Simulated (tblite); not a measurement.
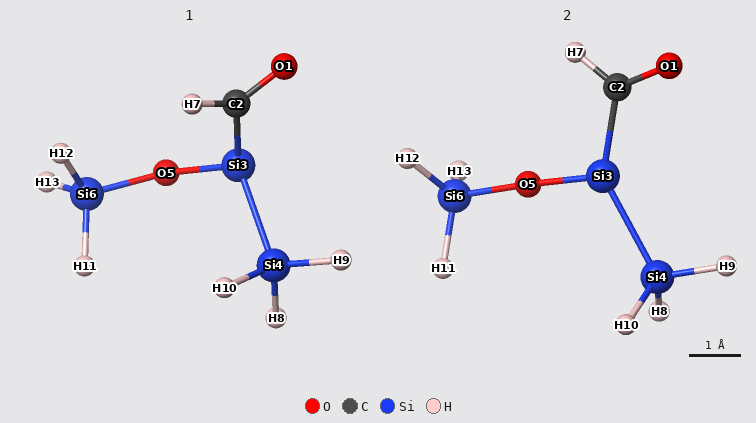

Two geometries of CH₇O₂Si₃ (multiplicity 2), drawn at one scale. One is the start of a relaxation, the other its converged end. Style: ball-and-stick. Shown at a tilt.

Level of theory: GFN2-xTB geometry optimisation, gas phase in tblite 0.8.0. 

### Which geometry has the lower energy?

Structure 2 is the relaxed one. After 104 geometry steps the energy has fallen by 55.2 kJ/mol. H7 moves most after the best rigid fit: 1.45 Å. By element the largest moves are H 1.45 Å, O 1.08 Å, Si 0.87 Å, C 0.36 Å. Some distances before and after: Si3–O5 1.671 → 1.625 Å, O5–Si6 1.655 → 1.622 Å, Si4–H10 1.503 → 1.473 Å, Si4–H9 1.483 → 1.464 Å. Among the angles between lasting bonds that change: Si3–O5–Si6 140.0° → 177.2°, C2–Si3–Si4 107.1° → 139.1°, O1–C2–Si3 118.5° → 124.5°.

The GFN2-xTB geometry optimisation behind this (13 atoms in its input) needed 0.65 s (wall time) on one thread of Arm Neoverse V2, with a peak memory of 0.18 GiB. The host was shared, so the time is rough.
